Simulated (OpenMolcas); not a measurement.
**B2 (SMILES B#B), step by step**

We compute the energy (ROHF/3-21G), then the energy (CASSCF(6,8)/3-21G), then the energy (CASPT2(6,8)/3-21G), then a single-point energy, then a single-point energy (SC-NEVPT2(6,8)/3-21G), then the energy, then a single-point energy (MC-PDFT[tPBE](6,8)/3-21G) of B2. 

The results are computed with OpenMolcas 26.06.

### 1 Starting point

The species is B2 (2 atoms), meant as a triplet with charge 0. SMILES: `B#B`. The B1–B2 distance was set to 2.810 Å, away from the relaxed value.

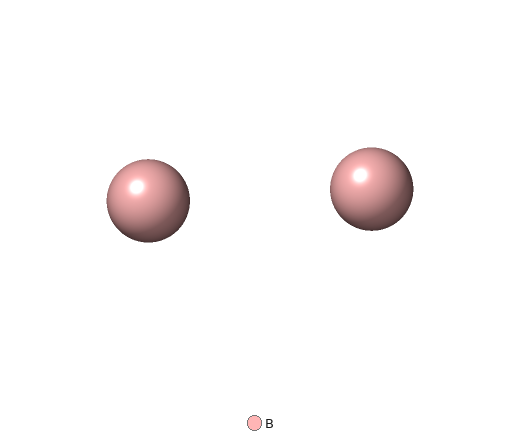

The structure, seen from a chosen angle (boron pink).

### 2 A single-point energy at ROHF/3-21G (run 1)

File coord.xyz:

```xyz
2

B      0.000000     0.000000    -1.405080
B      0.000000     0.000000     1.405120
```

File step1.inp:

```
* B2 Hartree-Fock

&GATEWAY
 BasLib=$CurrDir
 Coord=coord.xyz
 Basis=3-21G
 Group=NoSym

&SEWARD

&SCF
 UHF
 Spin=3
 PrOrbitals=1 1

&RASSCF
 FileOrb=$Project.UnaOrb
 Spin=3
 Nactel=2 0 0
 Inactive=4
 Ras2=2
 OutOrbitals=Canonical
 OrbListing=Nothing
```

The basis set 3-21G is read from a file made from the Basis Set Exchange's data (not shown).

The run is started by

```sh
export MOLCAS_MEM=1860
pymolcas step1.inp > step1.log
```

Standard output (excerpt; [...] marks lines left out):

```text
--- Start Module: gateway ---
[...]
--- Stop Module: gateway /rc=_RC_ALL_IS_WELL_ ---
[...]
      Basis functions           18
[...]
--- Start Module: scf ---
[...]
       Convergence after  20 Iterations
[...]
::    Total SCF energy                                -48.7601404841
[...]
      Total spin, S                                     1.0185724349
[...]
--- Stop Module: scf /rc=_RC_ALL_IS_WELL_ ---
--- Start Module: rasscf ---
[...]
      Number of active orbitals                  2
[...]
      Spin quantum number                      1.0
[...]
      Active orbitals                            2
[...]
      Number of CSFs                             1
[...]
      Number of root(s) required                 1
[...]
      Convergence after 10 iterations
[...]
      printout of CI-coefficients larger than  0.05 for root  1
      energy=     -48.754373
      conf/sym  11     Coeff  Weight
             1  uu   1.00000 1.00000
      Natural orbitals and occupation numbers for root  1
      sym 1:   1.000000   1.000000
      ************************************************************************************************************************
      *                                                    Final results                                                     *
[...]
::    RASSCF root number  1 Total energy:    -48.75437254
[...]
      Total electronic charge=   10.000000
      Total            charge=   -0.000000
[...]
      Dipole Moment (debye):
      Origin of the operator (angstrom)=    0.0000    0.0000    0.0000
                   X= -5.3493E-15               Y=  1.4237E-14               Z=  7.1156E-13           Total=  7.1173E-13
      Quadrupole Moment (debye*angstrom):
[...]
--- Stop Module: rasscf /rc=_RC_ALL_IS_WELL_ ---
[...]
```

It took 2.5 s on 1 thread of Arm Neoverse V1, shared host; peak memory 0.37 GiB.

### 3 The energy at CASSCF(6,8)/3-21G (run 2)

coord.xyz is that of step 2.

File step2.input:

```
* B2 CASSCF

&gateway
 baslib = $CurrDir
 coord = coord.xyz
 basis = 3-21G
 group = NoSym

&seward

&rasscf
 fileorb = $CurrDir/step1.RasOrb
 spin = 3
 nactel = 6 0 0
 inactive = 2
 ras2 = 8
 orblisting = Nothing
 orbappear = Compact
```

The basis set 3-21G is read from a file made from the Basis Set Exchange's data (not shown).

The run is started by

```sh
export MOLCAS_MEM=1860
pymolcas step2.input > step2.log
```

Standard output (excerpt; [...] marks lines left out):

```text
--- Start Module: gateway ---
[...]
--- Stop Module: gateway /rc=_RC_ALL_IS_WELL_ ---
--- Start Module: seward ---
[...]
      Basis functions           18
--- Stop Module: seward /rc=_RC_ALL_IS_WELL_ ---
--- Start Module: rasscf ---
[...]
      Number of active orbitals                  8
[...]
      Spin quantum number                      1.0
[...]
      Active orbitals                            8
[...]
      Number of CSFs                          1512
[...]
      Number of root(s) required                 1
[...]
      Convergence after  8 iterations
[...]
      printout of CI-coefficients larger than  0.05 for root  1
      energy=     -48.863597
      conf/sym  11111111     Coeff  Weight
             1  22uu0000  -0.87953 0.77358
            12  2u200u00  -0.09584 0.00919
            26  2udu000u  -0.06924 0.00479
            38  ud2u000u  -0.07630 0.00582
            68  udu20u00   0.09860 0.00972
            91  22000u0u   0.32733 0.10715
[...]
      Natural orbitals and occupation numbers for root  1
      sym 1:   1.908836   1.874227   0.897418   0.877336   0.056794   0.172417   0.052175   0.160797
      ************************************************************************************************************************
      *                                                    Final results                                                     *
[...]
::    RASSCF root number  1 Total energy:    -48.86359718
[...]
      Total electronic charge=   10.000000
      Total            charge=   -0.000000
[...]
      Dipole Moment (debye):
      Origin of the operator (angstrom)=    0.0000    0.0000    0.0000
                   X= -1.4982E-15               Y=  9.6126E-16               Z=  2.9761E-13           Total=  2.9761E-13
      Quadrupole Moment (debye*angstrom):
[...]
--- Stop Module: rasscf /rc=_RC_ALL_IS_WELL_ ---
[...]
```

It took 2 s on 1 thread of Arm Neoverse V1, shared host; peak memory 0.37 GiB.

### 4 The energy at CASPT2(6,8)/3-21G (run 3)

coord.xyz is that of step 3.

File step3.inp:

```
* B2 CASPT2
>>> EXPORT MOLCAS_PRINT=2
&GATEWAY
BASLIB
$CurrDir
COORD
coord.xyz
BASIS
3-21G
GROUP
NoSym
&SEWARD
&RASSCF
FILEORB
$CurrDir/step2.RasOrb
SPIN
3
NACTEL
6 0 0
INACTIVE
2
RAS2
8
ORBLISTING
Nothing
ORBAPPEAR
Compact
&CASPT2
IPEA
0.25
IMAGINARY
0.1
FROZEN
2
```

The basis set 3-21G is read from a file made from the Basis Set Exchange's data (not shown).

The run is started by

```sh
export MOLCAS_MEM=1860
pymolcas step3.inp > step3.log
```

Standard output (excerpt; [...] marks lines left out):

```text
--- Start Module: gateway ---
[...]
--- Stop Module: gateway /rc=_RC_ALL_IS_WELL_ ---
[...]
      Basis functions           18
[...]
--- Start Module: rasscf ---
[...]
      Number of active orbitals                  8
[...]
      Spin quantum number                      1.0
[...]
      Active orbitals                            8
[...]
      Number of CSFs                          1512
[...]
      Number of root(s) required                 1
[...]
      Convergence after  6 iterations
[...]
      printout of CI-coefficients larger than  0.05 for root  1
      energy=     -48.863597
      conf/sym  11111111     Coeff  Weight
             1  22uu0000  -0.87954 0.77359
            12  2u200u00  -0.09585 0.00919
            26  2udu000u  -0.06925 0.00479
            38  ud2u000u  -0.07630 0.00582
            68  udu20u00   0.09860 0.00972
            91  22000u0u   0.32731 0.10713
[...]
      Natural orbitals and occupation numbers for root  1
      sym 1:   1.908838   1.874229   0.897433   0.877348   0.056792   0.172403   0.052174   0.160783
      ************************************************************************************************************************
      *                                                    Final results                                                     *
[...]
::    RASSCF root number  1 Total energy:    -48.86359718
[...]
      Total electronic charge=   10.000000
      Total            charge=   -0.000000
[...]
      Dipole Moment (debye):
      Origin of the operator (angstrom)=    0.0000    0.0000    0.0000
                   X= -3.1340E-15               Y=  2.1391E-15               Z=  2.5425E-13           Total=  2.5428E-13
      Quadrupole Moment (debye*angstrom):
[...]
--- Stop Module: rasscf /rc=_RC_ALL_IS_WELL_ ---
--- Start Module: caspt2 ---
[...]
 ###    WARNING: User changed nr of frozen orbitals.                         ###
 ###############################################################################
[...]
      E2 (Variational):          -0.0160659901
      Total energy:             -48.8796631660
[...]
      Reference weight:           0.99168
[...]
::    CASPT2 Root  1     Total energy:    -48.87966317
[...]
--- Stop Module: caspt2 /rc=_RC_ALL_IS_WELL_ ---
[...]
```

It took 2.5 s on 1 thread of Arm Neoverse V1, shared host; peak memory 0.37 GiB.

### 5 A single-point energy at CASPT2[IPEA 0](6,8)/3-21G (run 4)

coord.xyz is that of step 4.

File step4.input:

```
&GATEWAY
 BASLIB=$CurrDir
 COORD=coord.xyz
 BASIS=3-21G
 GROUP=NoSym

&SEWARD

&RASSCF
 FILEORB=$CurrDir/step2.RasOrb
 SPIN=3
 NACTEL=6 0 0
 INACTIVE=2
 RAS2=8
 ORBLISTING=Nothing
 ORBAPPEAR=Compact

&CASPT2
 IPEA=0
 IMAGINARY=0.1
 FROZEN=2
```

The basis set 3-21G is read from a file made from the Basis Set Exchange's data (not shown).

The run is started by

```sh
export MOLCAS_MEM=1860
pymolcas step4.input > step4.log
```

Standard output (excerpt; [...] marks lines left out):

```text
--- Start Module: gateway ---
[...]
--- Stop Module: gateway /rc=_RC_ALL_IS_WELL_ ---
[...]
      Basis functions           18
[...]
--- Start Module: rasscf ---
[...]
      Number of active orbitals                  8
[...]
      Spin quantum number                      1.0
[...]
      Active orbitals                            8
[...]
      Number of CSFs                          1512
[...]
      Number of root(s) required                 1
[...]
      Convergence after  6 iterations
[...]
      printout of CI-coefficients larger than  0.05 for root  1
      energy=     -48.863597
      conf/sym  11111111     Coeff  Weight
             1  22uu0000  -0.87954 0.77359
            12  2u200u00  -0.09585 0.00919
            26  2udu000u  -0.06925 0.00479
            38  ud2u000u  -0.07630 0.00582
            68  udu20u00   0.09860 0.00972
            91  22000u0u   0.32731 0.10713
[...]
      Natural orbitals and occupation numbers for root  1
      sym 1:   1.908838   1.874229   0.897433   0.877348   0.056792   0.172403   0.052174   0.160783
      ************************************************************************************************************************
      *                                                    Final results                                                     *
[...]
::    RASSCF root number  1 Total energy:    -48.86359718
[...]
      Total electronic charge=   10.000000
      Total            charge=   -0.000000
[...]
      Dipole Moment (debye):
      Origin of the operator (angstrom)=    0.0000    0.0000    0.0000
                   X= -3.1340E-15               Y=  2.1391E-15               Z=  2.5425E-13           Total=  2.5428E-13
      Quadrupole Moment (debye*angstrom):
[...]
--- Stop Module: rasscf /rc=_RC_ALL_IS_WELL_ ---
--- Start Module: caspt2 ---
[...]
 ###    WARNING: User changed nr of frozen orbitals.                         ###
 ###############################################################################
[...]
      E2 (Variational):          -0.0174926559
      Total energy:             -48.8810898317
[...]
      Reference weight:           0.99009
[...]
::    CASPT2 Root  1     Total energy:    -48.88108983
[...]
--- Stop Module: caspt2 /rc=_RC_ALL_IS_WELL_ ---
[...]
```

Run time: 2.5 s. Hardware: 1 thread of Arm Neoverse V1, shared host; peak memory 0.37 GiB.

### 6 A single-point energy at SC-NEVPT2(6,8)/3-21G (run 5)

coord.xyz is that of step 5.

File step5.input:

```
&GATEWAY
 BASLIB=$CurrDir
 COORD=coord.xyz
 BASIS=3-21G
 GROUP=NoSym

&SEWARD

&RASSCF
 FILEORB=$CurrDir/step2.RasOrb
 SPIN=3
 NACTEL=6 0 0
 INACTIVE=2
 RAS2=8
 ORBLISTING=Nothing
 ORBAPPEAR=Compact

&CASPT2
 SC-NEVPT2
 FROZEN=2
```

The basis set 3-21G is read from a file made from the Basis Set Exchange's data (not shown).

The run is started by

```sh
export MOLCAS_MEM=1860
pymolcas step5.input > step5.log
```

Standard output (excerpt; [...] marks lines left out):

```text
--- Start Module: gateway ---
[...]
--- Stop Module: gateway /rc=_RC_ALL_IS_WELL_ ---
[...]
      Basis functions           18
[...]
--- Start Module: rasscf ---
[...]
      Number of active orbitals                  8
[...]
      Spin quantum number                      1.0
[...]
      Active orbitals                            8
[...]
      Number of CSFs                          1512
[...]
      Number of root(s) required                 1
[...]
      Convergence after  6 iterations
[...]
      printout of CI-coefficients larger than  0.05 for root  1
      energy=     -48.863597
      conf/sym  11111111     Coeff  Weight
             1  22uu0000  -0.87954 0.77359
            12  2u200u00  -0.09585 0.00919
            26  2udu000u  -0.06925 0.00479
            38  ud2u000u  -0.07630 0.00582
            68  udu20u00   0.09860 0.00972
            91  22000u0u   0.32731 0.10713
[...]
      Natural orbitals and occupation numbers for root  1
      sym 1:   1.908838   1.874229   0.897433   0.877348   0.056792   0.172403   0.052174   0.160783
      ************************************************************************************************************************
      *                                                    Final results                                                     *
[...]
::    RASSCF root number  1 Total energy:    -48.86359718
[...]
      Total electronic charge=   10.000000
      Total            charge=   -0.000000
[...]
      Dipole Moment (debye):
      Origin of the operator (angstrom)=    0.0000    0.0000    0.0000
                   X= -3.1340E-15               Y=  2.1391E-15               Z=  2.5425E-13           Total=  2.5428E-13
      Quadrupole Moment (debye*angstrom):
[...]
--- Stop Module: rasscf /rc=_RC_ALL_IS_WELL_ ---
--- Start Module: caspt2 ---
[...]
 ###    WARNING: User changed nr of frozen orbitals.                         ###
 ###############################################################################
[...]
      E2 (Variational):          -0.0146590389
[...]
      E2 (Variational):          -0.0144562308
      Total energy:             -48.8780534067
[...]
      Reference weight:           0.99306
[...]
::    SC-NEVPT2 Root  1     Total energy:    -48.87805341
[...]
--- Stop Module: caspt2 /rc=_RC_ALL_IS_WELL_ ---
[...]
```

It took 3.3 s on 1 thread of Arm Neoverse V1, shared host; peak memory 0.37 GiB.

### 7 The energy at PC-NEVPT2(6,8)/3-21G (run 6)

coord.xyz is that of step 6.

File step6.input:

```
>>> EXPORT MOLCAS_PRINT=2

&GATEWAY
  BASLIB=$CurrDir
  COORD=coord.xyz
  BASIS=3-21G
  GROUP=NoSym

&SEWARD

&RASSCF
  FILEORB=$CurrDir/step2.RasOrb
  SPIN=3
  NACTEL=6 0 0
  INACTIVE=2
  RAS2=8
  ORBLISTING=Nothing
  ORBAPPEAR=Compact

&CASPT2
  PC-NEVPT2
  FROZEN=2
```

The basis set 3-21G is read from a file made from the Basis Set Exchange's data (not shown).

The run is started by

```sh
export MOLCAS_MEM=1860
pymolcas step6.input > step6.log
```

Standard output (excerpt; [...] marks lines left out):

```text
--- Start Module: gateway ---
[...]
--- Stop Module: gateway /rc=_RC_ALL_IS_WELL_ ---
[...]
      Basis functions           18
[...]
--- Start Module: rasscf ---
[...]
      Number of active orbitals                  8
[...]
      Spin quantum number                      1.0
[...]
      Active orbitals                            8
[...]
      Number of CSFs                          1512
[...]
      Number of root(s) required                 1
[...]
      Convergence after  6 iterations
[...]
      printout of CI-coefficients larger than  0.05 for root  1
      energy=     -48.863597
      conf/sym  11111111     Coeff  Weight
             1  22uu0000  -0.87954 0.77359
            12  2u200u00  -0.09585 0.00919
            26  2udu000u  -0.06925 0.00479
            38  ud2u000u  -0.07630 0.00582
            68  udu20u00   0.09860 0.00972
            91  22000u0u   0.32731 0.10713
[...]
      Natural orbitals and occupation numbers for root  1
      sym 1:   1.908838   1.874229   0.897433   0.877348   0.056792   0.172403   0.052174   0.160783
      ************************************************************************************************************************
      *                                                    Final results                                                     *
[...]
::    RASSCF root number  1 Total energy:    -48.86359718
[...]
      Total electronic charge=   10.000000
      Total            charge=   -0.000000
[...]
      Dipole Moment (debye):
      Origin of the operator (angstrom)=    0.0000    0.0000    0.0000
                   X= -3.1340E-15               Y=  2.1391E-15               Z=  2.5425E-13           Total=  2.5428E-13
      Quadrupole Moment (debye*angstrom):
[...]
--- Stop Module: rasscf /rc=_RC_ALL_IS_WELL_ ---
--- Start Module: caspt2 ---
[...]
 ###    WARNING: User changed nr of frozen orbitals.                         ###
 ###############################################################################
[...]
      E2 (Variational):          -0.0146590389
[...]
      E2 (Variational):          -0.0144562308
      Total energy:             -48.8780534067
[...]
      Reference weight:           0.99306
[...]
::    PC-NEVPT2 Root  1     Total energy:    -48.87825621
[...]
--- Stop Module: caspt2 /rc=_RC_ALL_IS_WELL_ ---
[...]
```

Wall time 3.3 s (1 thread of Arm Neoverse V1, shared host); peak memory 0.37 GiB.

### 8 A single-point energy at MC-PDFT[tPBE](6,8)/3-21G (run 7)

coord.xyz is that of step 7.

File step7.inp:

```
>>> EXPORT MOLCAS_PRINT=2
&gateway
baslib=$CurrDir
coord=coord.xyz
basis=3-21G
group=NoSym
&seward
&rasscf
fileorb=$CurrDir/step2.RasOrb
spin=3
nactel=6 0 0
inactive=2
ras2=8
orblisting=Nothing
orbappear=Compact
&mcpdft
ksdft=T:PBE
```

The basis set 3-21G is read from a file made from the Basis Set Exchange's data (not shown).

The run is started by

```sh
export MOLCAS_MEM=1860
pymolcas step7.inp > step7.log
```

Standard output (excerpt; [...] marks lines left out):

```text
--- Start Module: gateway ---
[...]
--- Stop Module: gateway /rc=_RC_ALL_IS_WELL_ ---
[...]
      Basis functions           18
[...]
--- Start Module: rasscf ---
[...]
      Number of active orbitals                  8
[...]
      Spin quantum number                      1.0
[...]
      Active orbitals                            8
[...]
      Number of CSFs                          1512
[...]
      Number of root(s) required                 1
[...]
      Convergence after  6 iterations
[...]
      printout of CI-coefficients larger than  0.05 for root  1
      energy=     -48.863597
      conf/sym  11111111     Coeff  Weight
             1  22uu0000  -0.87954 0.77359
            12  2u200u00  -0.09585 0.00919
            26  2udu000u  -0.06925 0.00479
            38  ud2u000u  -0.07630 0.00582
            68  udu20u00   0.09860 0.00972
            91  22000u0u   0.32731 0.10713
[...]
      Natural orbitals and occupation numbers for root  1
      sym 1:   1.908838   1.874229   0.897433   0.877348   0.056792   0.172403   0.052174   0.160783
      ************************************************************************************************************************
      *                                                    Final results                                                     *
[...]
::    RASSCF root number  1 Total energy:    -48.86359718
[...]
      Total electronic charge=   10.000000
      Total            charge=   -0.000000
[...]
      Dipole Moment (debye):
      Origin of the operator (angstrom)=    0.0000    0.0000    0.0000
                   X= -3.1340E-15               Y=  2.1391E-15               Z=  2.5425E-13           Total=  2.5428E-13
      Quadrupole Moment (debye*angstrom):
[...]
--- Stop Module: rasscf /rc=_RC_ALL_IS_WELL_ ---
--- Start Module: mcpdft ---
[...]
 ###    WARNING: Deprecation warning: KSDF should be replaced                ###
 ###    with FUNC keyword                                                    ###
 ###############################################################################
[...]
::    MCPDFT root number  1 Total energy:    -48.96191906
--- Stop Module: mcpdft /rc=_RC_ALL_IS_WELL_ ---
[...]
```

Run time: 2.2 s. Hardware: 1 thread of Arm Neoverse V1, shared host; peak memory 0.37 GiB.

### 9 Summary of results

| quantity | value |
| --- | --- |
| run 1, ROHF/3-21G: total energy | -48.75437 Eh |
| run 1, ROHF/3-21G: dipole moment | 0.00 D |
| run 2, CASSCF(6,8)/3-21G: total energy | -48.86360 Eh |
| run 2, CASSCF(6,8)/3-21G: dipole moment (CASSCF density) | 0.00 D |
| run 3, CASPT2(6,8)/3-21G: total energy | -48.87966 Eh |
| run 3, CASPT2(6,8)/3-21G: dipole moment (CASSCF density) | 0.00 D |
| run 4, CASPT2[IPEA 0](6,8)/3-21G: total energy | -48.88109 Eh |
| run 4, CASPT2[IPEA 0](6,8)/3-21G: dipole moment (CASSCF density) | 0.00 D |
| run 5, SC-NEVPT2(6,8)/3-21G: total energy | -48.87805 Eh |
| run 5, SC-NEVPT2(6,8)/3-21G: dipole moment (CASSCF density) | 0.00 D |
| run 6, PC-NEVPT2(6,8)/3-21G: total energy | -48.87826 Eh |
| run 6, PC-NEVPT2(6,8)/3-21G: dipole moment (CASSCF density) | 0.00 D |
| run 7, MC-PDFT[tPBE](6,8)/3-21G: total energy | -48.96192 Eh |
| run 7, MC-PDFT[tPBE](6,8)/3-21G: dipole moment (CASSCF density) | 0.00 D |
